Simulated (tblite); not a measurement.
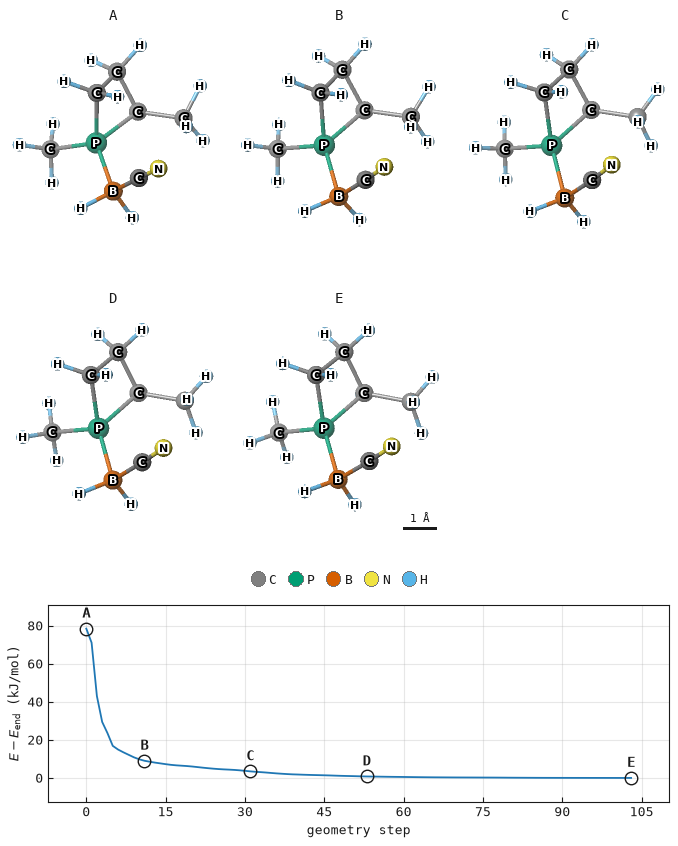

Frames of a relaxation of C₆H₁₃BNP, marked on the history of the run. The picture is a ball-and-stick view, seen from a free direction.

Theory: GFN2-xTB geometry optimisation, gas phase (tblite). 

What happens along the run?

Answer. The largest moves after the best rigid fit, 0.49 Å, are those of H atoms. Largest moves by element: H 0.49 Å, N 0.37 Å, C 0.22 Å, B 0.19 Å, P 0.12 Å. Some distances before and after: C–P 1.794 → 1.871 Å, B–P 1.874 → 1.931 Å, C–P 1.791 → 1.835 Å, C–C 1.502 → 1.546 Å. Bond angles that change, for instance: C–P–C 114.7° → 104.5°, P–B–C 112.1° → 102.2°, C–P–B 112.7° → 121.3°. Groups turn about C–P by about 25°, C–C by about 20°. Over 103 geometry steps the energy falls by 78.4 kJ/mol. From step 0 to 11: the B atom moves most (0.18 Å), energy −69.4 kJ/mol. From step 11 to 31: an H atom moves most (0.22 Å), energy −5.57 kJ/mol. From step 31 to 53: an H atom moves most (0.22 Å), energy −2.68 kJ/mol. From step 53 to 103: an H atom moves most (0.20 Å), energy −0.78 kJ/mol.

| step | E − E(0), kJ/mol |
| --- | --- |
| 0 | 0.00 |
| 1 | -7.38 |
| 2 | -35.39 |
| 3 | -49.00 |
| 4 | -54.87 |
| 5 | -61.56 |
| 6 | -63.50 |
| 7 | -64.94 |
| 8 | -66.27 |
| 9 | -67.59 |
| 10 | -68.63 |
| 15 | -71.18 |
| 20 | -72.42 |
| 25 | -73.76 |
| 30 | -74.69 |
| 34 | -75.58 |
| 39 | -76.54 |
| 44 | -76.96 |
| 49 | -77.37 |
| 54 | -77.69 |
| 59 | -77.88 |
| 64 | -78.05 |
| 69 | -78.15 |
| 74 | -78.20 |
| 79 | -78.27 |
| 83 | -78.33 |
| 88 | -78.38 |
| 93 | -78.40 |
| 98 | -78.41 |
| 103 | -78.42 |

The GFN2-xTB geometry optimisation behind this (22 atoms in its input) took 0.71 s of wall time on one thread of Arm Neoverse V2, with a peak memory of 0.24 GiB. The host was shared with other jobs, which can slow a run.
